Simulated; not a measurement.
SnHCl3O (charge +1): single-point calculation

System: SnHCl3O, charge +1, multiplicity 2.
Method: B2PLYP/def2-SVP, UKS, core potentials def2-SVP.

The geometry is that of the parent species in another charge or spin state. The geometry comes from this level: PBE0-D4/def2-TZVP.

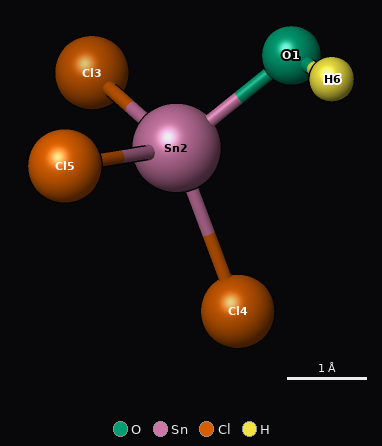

Figure 1. The input geometry (ball-and-stick view, seen at a tilt; atoms are numbered from 1 in the order of the input). Sticks mark near contacts.

**Input**
```yaml
crystal:
  periodic: [false, false, false]
  atoms:
    - {symbol: O, position_ang: [-0.674300, 0.477500, 1.363600]}
    - {symbol: Sn, position_ang: [0.251900, -0.201000, -0.189900]}
    - {symbol: Cl, position_ang: [1.931200, -1.529700, 0.595300]}
    - {symbol: Cl, position_ang: [-1.175400, -1.411300, -1.519500]}
    - {symbol: Cl, position_ang: [1.105000, 1.525900, -1.439200]}
    - {symbol: H, position_ang: [-1.396100, 1.074500, 1.143600]}
basis:
  gaussian:
    orbitals: def2-SVP
total_charge: 1
magnetization:
  spin_polarized: true
  initial_magnetization: 1
hamiltonian:
  xc: {name: B2PLYP}
correlation:
  frozen_orbitals: {Cl: 5, H: 0, O: 1, Sn: 4}
accuracy: high
output: {orbitals: {seedname: orbitals}}
```

Command:
```bash
dft run molecule.yaml --threads 1 --pin off --max-ram 3480MiB --events-out events.jsonl --progress --plain --runs-dir runs
```

**The program's output**
```
Functional definition: B2PLYP
  name "B2PLYP"
  parameter a = 0.53
  parameter c = 0.27
  exchange = (1 - a)*b88_x + a*exact_x
  correlation = (1 - c)*lyp_c + c*(mp2_os + mp2_ss)
2081 factors; integrals over basis functions are off by at most 3.4e-9 eV
mean field evaluation 1: about -45406.8096 eV, gradient 4.3e1 eV
mean field evaluation 2: about -45406.8865 eV, gradient 4.2e1 eV
mean field evaluation 4: about -45412.7872 eV, gradient 1.4e1 eV
mean field evaluation 8: about -45413.8706 eV, gradient 4.4e-1 eV
mean field evaluation 16: about -45413.8550 eV, gradient 2.3e0 eV
mean field evaluation 32: about -45413.8145 eV, gradient 4.2e-1 eV
mean field evaluation 64: about -45413.8593 eV, gradient 2.1e0 eV
mean field -45413.90478996 eV, -1668.9302183809 hartree, gradient 3.4e-8 eV, S^2 0.770039; 6 other end points of the search recorded, 0 dependent functions left out
20 core orbitals not correlated: weight in the atoms' cores, before any rotation towards them, 1.000 or more for the frozen orbitals, at most 0.000 for the correlated occupied ones
reference -45413.90481518 eV, -1668.9302193076 hartree; 21, 20 occupied and 58, 59 virtual orbitals, 2081 factors
second order -23.42481489 eV of doubles, -0.00000000 eV of singles
Total energy: -45420.22951520 eV, -1669.1626477463 hartree
```

**Summary**

- outcome: converged
- total energy: −1669.162648 hartree
- SCF energy: −1668.930219 hartree
- basis functions: 99
- ⟨S²⟩: 0.770
- SCF solution under orbital rotations: stable
- HOMO (either spin): −15.47 eV
- LUMO (either spin): −12.76 eV
- hardware: 1 thread of Arm Neoverse V1, 24 GiB of memory available, shared host
- wall time: 91 s
- peak memory: 0.7 GiB
